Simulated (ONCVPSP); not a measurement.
# Se, ONCV: a sweep of the radius of the p waves

Aim: generate and test one potential in full, then change the radius of the p waves and see what happens to hardness, ghosts and transferability.

The numbers are computed with ONCVPSP 4.0.1 (PBEsol, scalar-relativistic, spin-unpolarised reference atom).

1 further run of the same task is left out (it didn't finish).

### Step 1. Starting point

Typed settings, in words:

```json
{
 "element": "selenium (Se, Z = 34)",
 "type": "optimised norm-conserving Vanderbilt (ONCV)",
 "frozen core": "[Ne]",
 "valence charge": "24",
 "reference configuration": "3s2 3p6 3d10 4s2 4p3 (charge +1)",
 "partial waves": "3s+4s: rc 0.95 bohr, ncon 3, nbas 7, qcut 14.2 1/bohr, 2 projectors; 3p+4p: rc 0.68 bohr, ncon 4, nbas 8, qcut 17.5 1/bohr, 2 projectors; 3d: rc 1.00 bohr, ncon 4, nbas 8, qcut 12.7 1/bohr, 2 projectors, debl 3.7 Ha",
 "local potential": "polynomial inside 0.65 bohr (lpopt 3, dvloc0 2 Ha)",
 "core correction": "polynomial model core, fcfact 0.15"
}
```

An earlier all-electron run gives the scale for the radii.

All-electron outer shells of the reference configuration (PBEsol, scalar-relativistic, ld1.x):

```json
{"shell": "2s", "level (eV)": "-1616.52", "outermost node (bohr)": "0.06", "outermost maximum (bohr)": "0.17"}
{"shell": "2p", "level (eV)": "-1423.50", "outermost node (bohr)": "–", "outermost maximum (bohr)": "0.13"}
{"shell": "3s", "level (eV)": "-223.60", "outermost node (bohr)": "0.24", "outermost maximum (bohr)": "0.50"}
{"shell": "3p", "level (eV)": "-163.26", "outermost node (bohr)": "0.21", "outermost maximum (bohr)": "0.50"}
{"shell": "3d", "level (eV)": "-63.61", "outermost node (bohr)": "–", "outermost maximum (bohr)": "0.45"}
{"shell": "4s", "level (eV)": "-26.88", "outermost node (bohr)": "0.70", "outermost maximum (bohr)": "1.49"}
{"shell": "4p", "level (eV)": "-15.42", "outermost node (bohr)": "0.74", "outermost maximum (bohr)": "1.75"}
```

### Step 2. The first potential

The input, Se.dat:

```
# ATOM AND REFERENCE CONFIGURATION
# atsym  z   nc   nv     iexc    psfile
  Se 34.00    3    5  -116133      upf
#
#   n    l    f
    1    0    2.00
    2    0    2.00
    2    1    6.00
    3    0    2.00
    3    1    6.00
    3    2   10.00
    4    0    2.00
    4    1    3.00
#
# PSEUDOPOTENTIAL AND OPTIMIZATION
# lmax
    2
#
#   l,   rc,      ep,       ncon, nbas, qcut
    0    0.95    0.00    3    7   14.20
    1    0.68    0.00    4    8   17.50
    2    1.00    0.00    4    8   12.70
#
# LOCAL POTENTIAL
# lloc, lpopt,  rc(5),   dvloc0
    4    3    0.65    2.00
#
# VANDERBILT-KLEINMAN-BYLANDER PROJECTORs
# l, nproj, debl
    0    2    1.70
    1    2    1.40
    2    2    3.70
#
# MODEL CORE CHARGE
# icmod, fcfact, rcfact
    1    0.15    0.00
#
# LOG DERIVATIVE ANALYSIS
# epsh1, epsh2, depsh
  -10.00    5.00    0.04
#
# OUTPUT GRID
# rlmax, drl
    6.00    0.01
#
# TEST CONFIGURATIONS
# ncnf
    4
# nvcnf
#   n    l    f
    5
    3    0    2.00
    3    1    6.00
    3    2   10.00
    4    0    2.00
    4    1    4.00
#
    5
    3    0    2.00
    3    1    6.00
    3    2   10.00
    4    0    2.00
    4    1    2.00
#
    5
    3    0    2.00
    3    1    6.00
    3    2   10.00
    4    0    2.00
    4    1    1.00
#
    5
    3    0    2.00
    3    1    6.00
    3    2    9.00
    4    0    2.00
    4    1    5.00
#
```

Command:

```
$ oncvpsp.x < Se.dat > Se.out
```

What the program wrote to Se.out (without the consistency checks and plot data):

```text
ONCVPSP  (Optimized Norm-Conservinng Vanderbilt PSeudopotential)
scalar-relativistic version 4.0.1

#   n    l    f        energy (Ha)
    1    0    2.00    -4.5958639E+02
    2    0    2.00    -5.9405868E+01
    2    1    6.00    -5.2312716E+01
    3    0    2.00    -8.2171844E+00
    3    1    6.00    -5.9998370E+00
    3    2   10.00    -2.3376189E+00
    4    0    2.00    -9.8769296E-01
    4    1    3.00    -5.6660317E-01

Reference configufation results
  iterations    26
  all-electron total energy (Ha)   -2.42790346D+03

Begin loop to  construct optimized pseudo wave functions
and semi-local pseudopoentials for all angular momenta

Calculating optimized projector #   1

 for l=   0

    Fraction of norm inside rc  0.945555
    Optimizing pswf for qcut=  14.20 a_B^-1,  ecut= 100.84 Ha
    Residual kinetic energy error=  7.30D-07 Ha

    Energy error per electron        Cutoff
         Ha          eV             Ha
         0.01000     0.27211       52.36
         0.00100     0.02721       67.78
         0.00010     0.00272       80.13
         0.00001     0.00027       89.24

Calculating optimized projector #   2

 for l=   0

    Fraction of norm inside rc  0.068965
    Optimizing pswf for qcut=  14.20 a_B^-1,  ecut= 100.84 Ha
    Residual kinetic energy error=  4.41D-07 Ha

    Energy error per electron        Cutoff
         Ha          eV             Ha
         0.01000     0.27211       42.81
         0.00100     0.02721       63.14
         0.00010     0.00272       77.42
         0.00001     0.00027       88.14

Calculating optimized projector #   1

 for l=   1

    Fraction of norm inside rc  0.694693
    Optimizing pswf for qcut=  17.52 a_B^-1,  ecut= 153.43 Ha
    Residual kinetic energy error=  2.16D-05 Ha

    Energy error per electron        Cutoff
         Ha          eV             Ha
         0.01000     0.27211       53.59
         0.00100     0.02721      109.68
         0.00010     0.00272      137.45
         0.00001     0.00027      243.33

Calculating optimized projector #   2

 for l=   1

    Fraction of norm inside rc  0.034147
    Optimizing pswf for qcut=  17.52 a_B^-1,  ecut= 153.43 Ha
    Residual kinetic energy error=  3.24D-06 Ha

    Energy error per electron        Cutoff
         Ha          eV             Ha
         0.01000     0.27211       42.01
         0.00100     0.02721       56.47
         0.00010     0.00272      115.44
         0.00001     0.00027      142.50

   Wellstate for l =  2  n =  5
     eigenvalue =   1.3624
     asymptotic potential =   1.8624
     half-point radius =  3.2837

Calculating optimized projector #   1

 for l=   2

    Fraction of norm inside rc  0.883726
    Optimizing pswf for qcut=  12.71 a_B^-1,  ecut=  80.74 Ha
    Residual kinetic energy error=  2.19D-03 Ha

    Energy error per electron        Cutoff
         Ha          eV             Ha
         0.01000     0.27211       72.51
         0.00100     0.02721      111.54
         0.00010     0.00272      237.24
         0.00001     0.00027      326.66

Calculating optimized projector #   2

 for l=   2

    Fraction of norm inside rc  0.033204
    Optimizing pswf for qcut=  12.71 a_B^-1,  ecut=  80.74 Ha
    Residual kinetic energy error=  9.46D-04 Ha

    Energy error per electron        Cutoff
         Ha          eV             Ha
         0.01000     0.27211       65.71
         0.00100     0.02721       80.59
         0.00010     0.00272      174.97
         0.00001     0.00027      288.99

Construct Vanderbilt / Kleinmman-Bylander projectors

B matrix Hermiticity error, ll=   0
   1   2    1.7498E-03

  Orthonormal projector coefficients  2.0686E+01  3.7212E+00

B matrix Hermiticity error, ll=   1
   1   2    1.1078E-03

  Orthonormal projector coefficients  6.3650E+00 -1.9025E-01

B matrix Hermiticity error, ll=   2
   1   2   -4.8245E-04

  Orthonormal projector coefficients -1.4473E+01 -6.2014E+00

Model core correction analysis
  based on d2Exc/dn_idn_j

d2excae - all-electron derivatives

   -4.812359D-02   -4.540254D-02   -3.785385D-02   -2.626195D-03
   -1.709606D-03
   -4.545465D-02   -4.441659D-02   -3.723441D-02   -2.517336D-03
   -1.703252D-03
   -3.806151D-02   -3.740865D-02   -3.691891D-02   -2.303525D-03
   -1.489541D-03
   -3.235674D-03   -3.217496D-03   -3.055584D-03   -4.176320D-04
   -1.850716D-04
   -2.014167D-03   -2.056957D-03   -1.880633D-03   -2.300112D-04
   -1.246279D-04

d2excps - pseudofunction derivatives with no core correction

   -5.585441D-02   -4.807050D-02   -4.011414D-02   -3.995552D-03
   -2.247660D-03
   -4.812346D-02   -4.637419D-02   -4.070868D-02   -3.031011D-03
   -2.023387D-03
   -4.032166D-02   -4.088277D-02   -3.868366D-02   -2.103718D-03
   -1.489958D-03
   -4.605348D-03   -3.731041D-03   -2.855751D-03   -5.697368D-04
   -2.341537D-04
   -2.552262D-03   -2.377026D-03   -1.881036D-03   -2.791008D-04
   -1.498117D-04

rms 2nd derivative error    2.195278E-03

Polynomial model core charge

d2excps - pseudofunction derivatives with core correction

   -4.411362D-02   -4.320321D-02   -3.862531D-02   -2.632445D-03
   -1.827933D-03
   -4.325515D-02   -4.328819D-02   -3.950284D-02   -2.484628D-03
   -1.765449D-03
   -3.883262D-02   -3.967688D-02   -3.811428D-02   -1.941687D-03
   -1.391331D-03
   -3.241781D-03   -3.184628D-03   -2.693709D-03   -4.113429D-04
   -1.870446D-04
   -2.132420D-03   -2.119071D-03   -1.782404D-03   -2.319910D-04
   -1.282998D-04

rms 2nd derivative error    1.268960E-03

Pseudoatom total energy -362.420716

Diagnostic tests using Vanderbilt-Kleinman-Bylander pseudopotentials
  1 or more projectors used as specified by nproj input data

   l    rcore       rmatch      e in        delta e   norm test  slope test

   0   0.9526895   0.9816152  -8.2171844   0.0000286   1.0003597   1.0003384
   0   0.9526895   0.9816152  -0.9876930   0.0000404   1.0001057   1.0000756

   1   0.6814978   0.7021896  -5.9998370  -0.0002454   1.0003759   1.0004583
   1   0.6814978   0.7021896  -0.5666032   0.0000305   1.0005936   1.0002230

   2   1.0053869   1.0359126  -2.3376189  -0.0000262   1.0002539   1.0002893
   2   1.0053869   1.0359126   1.3623811   0.0000993   1.0004366   1.0004366

 Testing for bound ghosts
   n   l    E NL Schr. Eq   E Basis Diag.   E Cutoff

   1   0       -8.217156       -8.217155    209.50
   2   0       -0.987653       -0.836200    209.50

   2   1       -6.000082       -5.998134    651.20
   3   1       -0.566573        0.739594    651.20

   3   2       -2.337645       -2.337286    341.68

 Testing for highly-localized positive-energy ghosts
       l    <radius>/rc     E Basis Diag.   E Cutoff

Test configuration 0

   n   l     f        eae           eps        diff
   1   0  2.0000 -459.58638649
   2   0  2.0000  -59.40586824
   2   1  6.0000  -52.31271640
   3   0  2.0000   -8.21718438   -8.21715575    2.86D-05
   3   1  6.0000   -5.99983704   -6.00008242   -2.45D-04
   3   2 10.0000   -2.33761893   -2.33764517   -2.62D-05
   4   0  2.0000   -0.98769296   -0.98765256    4.04D-05
   4   1  3.0000   -0.56660317   -0.56657271    3.05D-05

    Total energies and differences
      AE_ref= -2.42790346D+03  AE_tst= -2.42790346D+03  dif=  0.00D+00
      PS_ref= -3.62420716D+02  PS_tst= -3.62420716D+02  dif=  0.00D+00
      PSP excitation error=  0.00D+00

Test configuration 1

   n   l     f        eae           eps        diff
   1   0  2.0000 -459.19527451
   2   0  2.0000  -59.01789627
   2   1  6.0000  -51.92432822
   3   0  2.0000   -7.83092369   -7.83068544    2.38D-04
   3   1  6.0000   -5.61365113   -5.61379425   -1.43D-04
   3   2 10.0000   -1.95211331   -1.95213496   -2.17D-05
   4   0  2.0000   -0.63547018   -0.63543162    3.86D-05
   4   1  4.0000   -0.23925070   -0.23923125    1.94D-05

    Total energies and differences
      AE_ref= -2.42790346D+03  AE_tst= -2.42830219D+03  dif= -3.99D-01
      PS_ref= -3.62420716D+02  PS_tst= -3.62819478D+02  dif= -3.99D-01
      PSP excitation error=  3.89D-05

Test configuration 2

   n   l     f        eae           eps        diff
   1   0  2.0000 -460.04667676
   2   0  2.0000  -59.85982785
   2   1  6.0000  -52.76748483
   3   0  2.0000   -8.66754969   -8.66803480   -4.85D-04
   3   1  6.0000   -6.45001095   -6.45051886   -5.08D-04
   3   2 10.0000   -2.78640926   -2.78645907   -4.98D-05
   4   0  2.0000   -1.38431836   -1.38429855    1.98D-05
   4   1  2.0000   -0.93678169   -0.93674709    3.46D-05

    Total energies and differences
      AE_ref= -2.42790346D+03  AE_tst= -2.42715497D+03  dif=  7.48D-01
      PS_ref= -3.62420716D+02  PS_tst= -3.61672138D+02  dif=  7.49D-01
      PSP excitation error= -8.48D-05

Test configuration 3

   n   l     f        eae           eps        diff
   1   0  2.0000 -460.56606640
   2   0  2.0000  -60.36920882
   2   1  6.0000  -53.27812439
   3   0  2.0000   -9.17108021   -9.17244798   -1.37D-03
   3   1  6.0000   -6.95320328   -6.95417094   -9.68D-04
   3   2 10.0000   -3.28741798   -3.28751678   -9.88D-05
   4   0  2.0000   -1.81430489   -1.81434419   -3.93D-05
   4   1  1.0000   -1.33956753   -1.33954511    2.24D-05

    Total energies and differences
      AE_ref= -2.42790346D+03  AE_tst= -2.42601934D+03  dif=  1.88D+00
      PS_ref= -3.62420716D+02  PS_tst= -3.60536366D+02  dif=  1.88D+00
      PSP excitation error= -2.31D-04

Test configuration 4

   n   l     f        eae           eps        diff
   1   0  2.0000 -459.71039237
   2   0  2.0000  -59.58947445
   2   1  6.0000  -52.49152219
   3   0  2.0000   -8.27452141   -8.26821724    6.30D-03
   3   1  6.0000   -6.04865419   -6.04106258    7.59D-03
   3   2  9.0000   -2.37545540   -2.35143542    2.40D-02
   4   0  2.0000   -0.71747773   -0.71764611   -1.68D-04
   4   1  5.0000   -0.28622426   -0.28615606    6.82D-05

    Total energies and differences
      AE_ref= -2.42790346D+03  AE_tst= -2.42640329D+03  dif=  1.50D+00
      PS_ref= -3.62420716D+02  PS_tst= -3.60931090D+02  dif=  1.49D+00
      PSP excitation error=  1.06D-02
```

Wall time 5 s (1 thread, shared host).

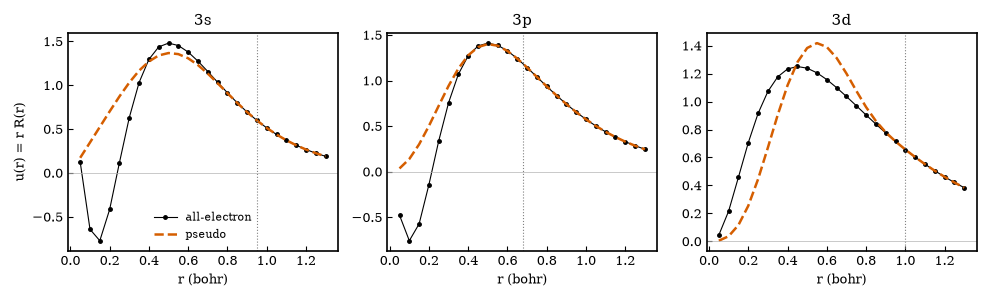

All-electron and pseudo partial waves (3s, 3p, 3d), with the matching radii dotted. The curves join 26 sampled radii, too few to resolve the innermost nodes.

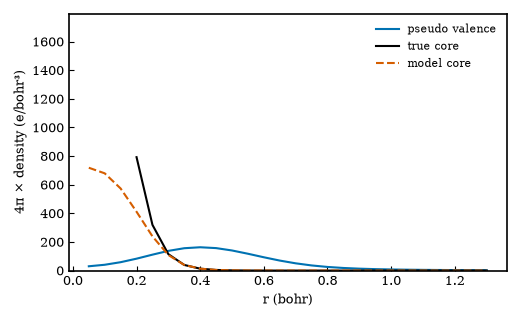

Valence density, true core and model core. The true core is left out near the nucleus, where the program caps it.

### Step 3. The configuration tests of the same run

Energies count from the reference configuration 3s2 3p6 3d10 4s2 4p3; the error is all-electron less pseudo.

```csv
valence configuration,charge,ΔE all-electron (eV),error AE − PS (meV)
3s2 3p6 3d10 4s2 4p4,0,-10.850,+1.1
3s2 3p6 3d10 4s2 4p2,+2,20.368,-2.3
3s2 3p6 3d10 4s2 4p1,+3,51.269,-6.3
3s2 3p6 3d9 4s2 4p5,0,40.823,+288
```

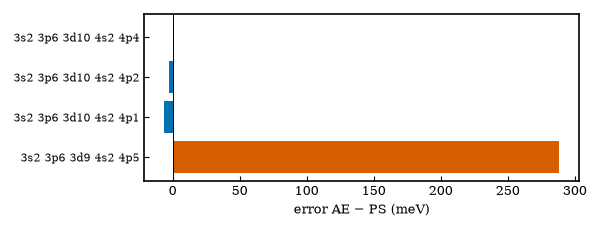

Error of the potential in each test configuration.

(Continued in part 2 of 3.)
